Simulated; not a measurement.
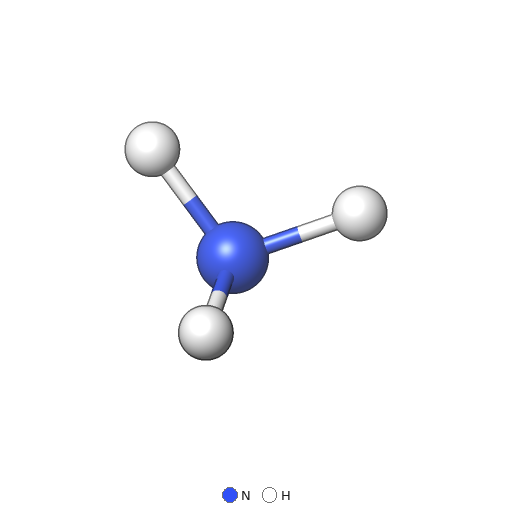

A ball-and-stick model of a molecule. Every bond is drawn as one stick, whatever its order.

Computed geometry: PBE0-D4/def2-TZVP optimisation.

Question: Which formula does it have?

Answer: NH3, 4 atoms: 1 nitrogen and 3 hydrogen.

Question: What is the point group of this geometry?

Answer: C3v.

Question: How many bonds of each kind are drawn?

Answer: 3 N–H. Sticks follow a distance rule.

Question: How many sets of symmetry-equivalent atoms are there?

Answer: 2: 1 N, 3 H.

More results for the same structure follow; atom numbers are the same in all pictures, views and colours differ.

## Thermal motion

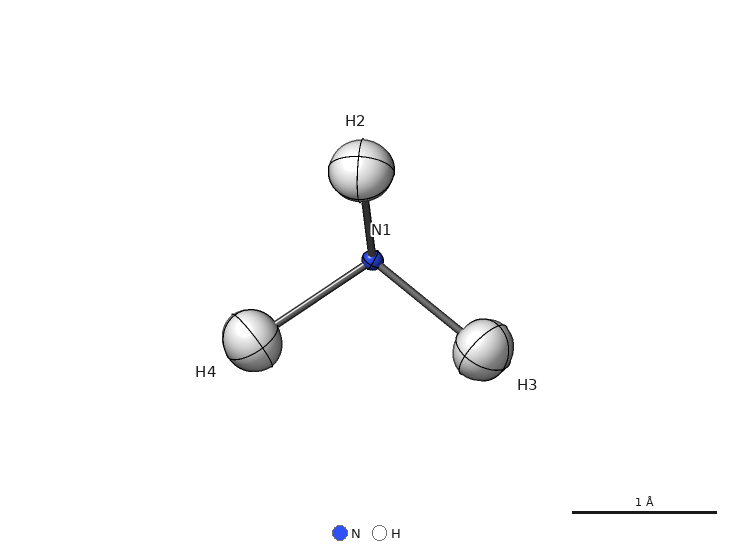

Displacement ellipsoids at the 50 % level, enlarged 2 times, from the internal vibrations of the free molecule (harmonic, no overall translation or rotation; no half-axis is drawn under 0.075 Å). Vibrations computed with RKS PBE0-D4/def2-TZVP. Temperature: 298 K.

Question: Which atom moves most?

Answer: H2, H3, H4, with U_eq = 0.0051 Å².

List U_eq and the three principal root-mean-square amplitudes for each kind of atom.

```
      atom  U_eq (Å²)   rms amplitudes (Å)
        N1    0.00011  0.008, 0.008, 0.014
H2, H3, H4     0.0051  0.066, 0.074, 0.074
```

## Electronic properties

Properties computed with RKS PBE0-D4/def2-TZVPP.

Question: Give the HOMO–LUMO gap at this level.

Answer: 8.62 eV.

Question: Give the HOMO energy (Kohn–Sham orbital) at this level.

Answer: −7.58 eV.

## Charges

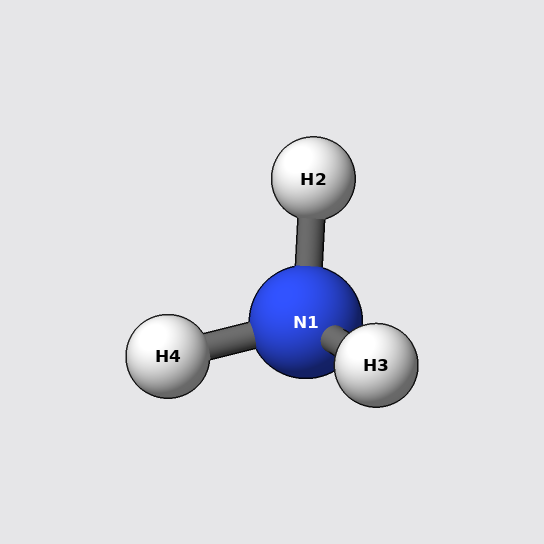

The questions are on Mulliken charges. Properties computed with RKS PBE0-D4/def2-TZVP.

Give the Mulliken charges atom by atom.

```csv
atom,value (e)
N1,−0.70
H2,0.23
H3,0.23
H4,0.23
```

Mulliken values depend strongly on the basis set and can even reverse the polarity of a bond.

Wall time of the runs with 4 atoms in the input: PBE0-D4/def2-TZVPP, 0.36 s; PBE0-D4/def2-TZVP relaxation, 1.9 s; PBE0-D4/def2-TZVP vibrational analysis, 2.5 s. They ran on 4 threads of virtual AMD Turin. Launch command: `dft run in.yaml --threads 4 --pin off --events-out ev --progress --plain --max-ram 9574MiB`. The times give a sense of scale, and aren't a controlled comparison. The hosts were shared with other jobs. The program was a development build.
